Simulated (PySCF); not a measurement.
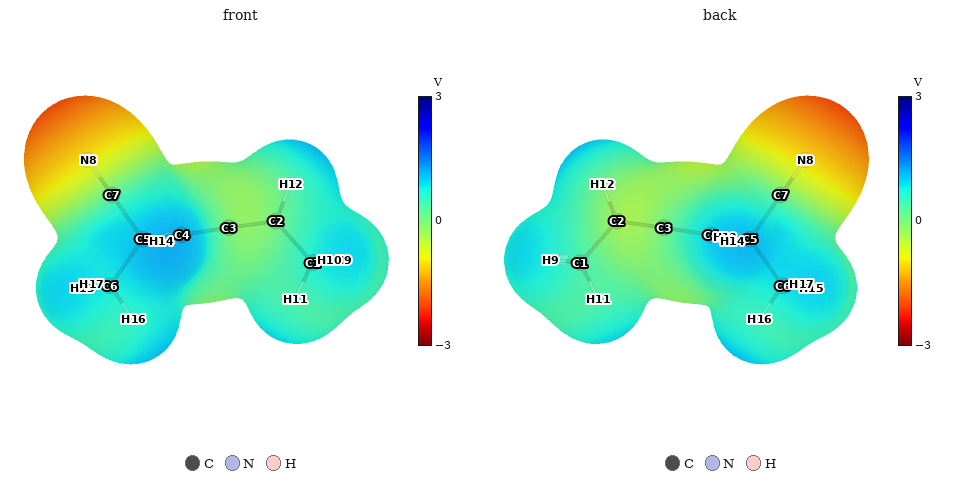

C7H9N (SMILES CC=C=C[C@H](C)C#N). The molecular electrostatic potential painted on the density surface at 0.002 e/bohr³, seen from the front and from behind; the colour scale runs from red (negative) to blue (positive).

Geometry: GFN2-xTB.

The calculation used PBE0/def2-SVPD, SCF density, gas phase in PySCF 2.14.0.

```xyz
17

C     3.0342   -0.4922    0.6021
C     2.1689   -0.0554   -0.5407
C     0.8880   -0.2457   -0.6081
C    -0.3962   -0.4248   -0.6437
C    -1.3937    0.5799   -0.1041
C    -2.4080   -0.0911    0.8293
C    -2.0812    1.1770   -1.2277
N    -2.6263    1.6254   -2.1272
H     3.7989   -1.1829    0.2482
H     3.5385    0.3709    1.0360
H     2.4438   -0.9830    1.3718
H     2.6786    0.4404   -1.3583
H    -0.8264   -1.3116   -1.0908
H    -0.8588    1.3760    0.4275
H    -3.1212    0.6398    1.2049
H    -1.8902   -0.5433    1.6726
H    -2.9559   -0.8673    0.2983
```

> Describe the electrostatic potential map.

The most negative region (about −2.0 V, or −46 kcal/mol for a unit charge) lies over N8, the most positive (about +1.2 V, or +28 kcal/mol for a unit charge) over H14. N8 is a likely acceptor of a hydrogen bond.

> What dipole moment does the calculation give?

Its dipole moment is 4.55 D.

The TDDFT PBE0/def2-SVPD run behind this (17 atoms in its input) took 2 min (wall time) on one thread (processor not recorded).
